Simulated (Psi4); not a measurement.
**HF/STO-3G run of C2HF3 (trifluoroethylene)**

What is the vertical singlet–triplet gap of C2HF3 (trifluoroethylene) at HF/STO-3G? 

Program for the calculation: Psi4 1.11.

1 further run of the same task is left out (set aside as unsound or not needed).

## 1. The structure to begin with

C2HF3: 6 atoms, total charge 0, spin state singlet. As SMILES, `FC=C(F)F`. The coordinates come from a PBE0-D4/def2-TZVP relaxation.

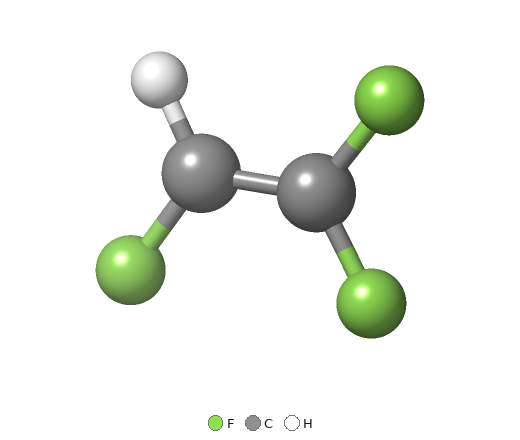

The structure, seen from a chosen angle (fluorine green, carbon grey, hydrogen white).

## 2. The energy at HF/STO-3G

Input file run.py:

```python
import psi4

psi4.set_memory(1600000000)
psi4.set_num_threads(1)
psi4.core.set_output_file('run.log', False)

m = psi4.geometry("""
F     -0.886000    -0.775600     1.311900
C     -0.353300     0.181600     0.553600
C      0.342700    -0.121300    -0.526600
F      0.577800    -1.334100    -0.955300
F      0.885500     0.787000    -1.303100
H     -0.524600     1.198400     0.873400
symmetry c1
no_reorient
no_com
""")

options = {'basis': 'STO-3G', 'puream': True, 'e_convergence': 1e-09, 'd_convergence': 1e-08, 'scf_type': 'pk'}
psi4.set_options(options)

result, w = psi4.energy("scf", return_wfn=True)
psi4.oeprop(w, "MULLIKEN_CHARGES", "MAYER_INDICES", "QUADRUPOLE")
print(f'total energy {result:.8f} hartree = {result * 27.211386:.5f} eV')
```

Started as:

```console
$ python run.py
```

run.log, cut to the lines that bear on the results:

```text
[...]
  Running in c1 symmetry.
[...]
  Nuclear repulsion =  173.973934715587177
[...]
  Multiplicity = 1
[...]
  Nalpha       = 20
  Nbeta        = 20
[...]
    Number of basis functions: 26
[...]
   @RHF iter   1:  -369.31102851554920   -1.96334e+00   1.62008e-02 DIIS/ADIIS
[...]
   @RHF iter  11:  -369.44325275592450   -6.82121e-13   4.63392e-09 DIIS
[...]
    Orbital Energies [Eh]
    ---------------------
    Doubly Occupied:
       1A    -26.009397     2A    -26.004647     3A    -25.975960
       4A    -11.200320     5A    -11.102652     6A     -1.601671
       7A     -1.533983     8A     -1.525886     9A     -0.992187
      10A     -0.758172    11A     -0.691604    12A     -0.655810
      13A     -0.644638    14A     -0.571798    15A     -0.545422
      16A     -0.521538    17A     -0.517062    18A     -0.498739
      19A     -0.445438    20A     -0.279404
[...]
  @RHF Final Energy:  -369.44325275592450
   => Energetics <=
    Nuclear Repulsion Energy =            173.9739347155871769
    One-Electron Energy =                -862.6817257280915783
    Two-Electron Energy =                 319.2645382565799537
    Total Energy =                       -369.4432527559245045
[...]
 Multipole Moments:
 ------------------------------------------------------------------------------------
     Multipole            Electronic (a.u.)      Nuclear  (a.u.)        Total (a.u.)
 ------------------------------------------------------------------------------------
 L = 1.  Multiply by 2.5417464519 to convert [e a0] to [Debye]
 Dipole X            :         -8.7132914            8.7069131           -0.0063782
 Dipole Y            :         19.8732072          -19.5475160            0.3256912
 Dipole Z            :         14.1694052          -14.1410096            0.0283957
 Magnitude           :                                                    0.3269889
 L = 2.  Multiply by 1.3450342976 to convert [e a0^2] to [Debye ang]
 Quadrupole XX       :        -84.5484799           67.3339345          -17.2145454
 Quadrupole XY       :        -15.7920343           15.1984187           -0.5936156
[...]
  Mulliken Charges: (a.u.)
   Center  Symbol    Alpha    Beta     Spin     Total
       1     F     4.56258  4.56258  0.00000 -0.12515
       2     C     2.99297  2.99297  0.00000  0.01406
       3     C     2.86017  2.86017  0.00000  0.27966
       4     F     4.56208  4.56208  0.00000 -0.12416
       5     F     4.56450  4.56450  0.00000 -0.12900
       6     H     0.45771  0.45771  0.00000  0.08459
   Total alpha = 20.00000, Total beta = 20.00000, Total charge =  0.00000
  Mayer Bond Indices:
[...]
```

The script printed:

```text
total energy -369.44325276 hartree = -10053.06296 eV
```

Wall time 2.3 s (1 thread of Intel Xeon Platinum 8259CL at 2.50GHz (Skylake/Cascade Lake), shared host); peak memory 0.18 GiB.

## 3. The triplet: energy and gradient at UHF/STO-3G

Input file job.dat:

```
memory 1600 mb

molecule geom {
  0 3
  F     -0.886000    -0.775600     1.311900
  C     -0.353300     0.181600     0.553600
  C      0.342700    -0.121300    -0.526600
  F      0.577800    -1.334100    -0.955300
  F      0.885500     0.787000    -1.303100
  H     -0.524600     1.198400     0.873400
  units angstrom
  symmetry c1
  no_reorient
  no_com
}

set basis STO-3G
set reference uhf
set puream true
set e_convergence 1e-09
set d_convergence 1e-08
set scf_type pk
set maxiter 200

E, wfn = gradient("hf", return_wfn=True)
oeprop(wfn, "WIBERG_LOWDIN_INDICES", "LOWDIN_CHARGES", "MAYER_INDICES")
```

Started as:

```console
$ psi4 -i job.dat -o job.out -n 1
```

job.out, cut to the lines that bear on the results:

```text
[...]
  Running in c1 symmetry.
[...]
  Nuclear repulsion =  173.973934715587177
[...]
  Multiplicity = 3
[...]
  Nalpha       = 21
  Nbeta        = 19
[...]
    Number of basis functions: 26
[...]
   @UHF iter   1:  -369.20320050824932   -1.85551e+00   1.40116e-02 ADIIS/DIIS
[...]
   @UHF iter  14:  -369.30718472253460   -1.70530e-13   4.35186e-09 DIIS
[...]
   @S^2 Observed:                2.016821387E+00
[...]
  @UHF Final Energy:  -369.30718472253460
   => Energetics <=
    Nuclear Repulsion Energy =            173.9739347155871769
    One-Electron Energy =                -862.7439071250223606
    Two-Electron Energy =                 319.4627876869006400
    Total Energy =                       -369.3071847225346005
  UHF NO Occupations:
  HONO-2 :   19  A 1.9958569
  HONO-1 :   20  A 1.0000000
[...]
 Multipole Moments:
 ------------------------------------------------------------------------------------
     Multipole            Electronic (a.u.)      Nuclear  (a.u.)        Total (a.u.)
 ------------------------------------------------------------------------------------
 L = 1.  Multiply by 2.5417464519 to convert [e a0] to [Debye]
 Dipole X            :         -8.8112158            8.7069131           -0.1043026
 Dipole Y            :         19.8682220          -19.5475160            0.3207060
 Dipole Z            :         14.3186585          -14.1410096            0.1776489
 Magnitude           :                                                    0.3811699
[...]
  -Total Gradient:
     Atom            X                  Y                   Z
    ------   -----------------  -----------------  -----------------
       1        0.007934990943     0.018576007856    -0.011044993482
       2        0.156097935815    -0.084512681709    -0.243245376661
       3       -0.137533711550     0.055341701245     0.213218746080
       4       -0.005997803530     0.061050508385     0.012667626793
       5       -0.020031212095    -0.045074876490     0.027983510625
       6       -0.000470199583    -0.005380659289     0.000420486645
[...]
```

It took 2.7 s on 1 thread of Intel Xeon Platinum 8259CL at 2.50GHz (Skylake/Cascade Lake), shared host; peak memory 0.18 GiB.

## 4. Summary of results

At HF/STO-3G:

| quantity | value |
| --- | --- |
| singlet: total energy | -369.44325 Eh |
| singlet: dipole moment | 0.83 D |
| singlet: HOMO energy | -7.60 eV |
| singlet: LUMO energy | 8.44 eV |
| singlet: HOMO–LUMO gap | 16.04 eV |
| triplet: total energy | -369.30718 Eh |
| triplet: dipole moment | 0.97 D |
| triplet: HOMO energy (highest over α and β) | -4.28 eV |
| triplet: LUMO energy (lowest over α and β) | 4.54 eV |
| triplet: ⟨S²⟩ | 2.017 |
| triplet: largest force on an atom | 15.485 eV/Å |
| vertical energy of the triplet above the singlet | 3.703 eV |

What this shows: At this shape the triplet lies 3.70 eV (85 kcal/mol) above the singlet. In a minimal basis such a difference can be off by several eV, whatever the method. Mulliken charges (singlet) run from -0.13 on F5 to +0.28 on C3.
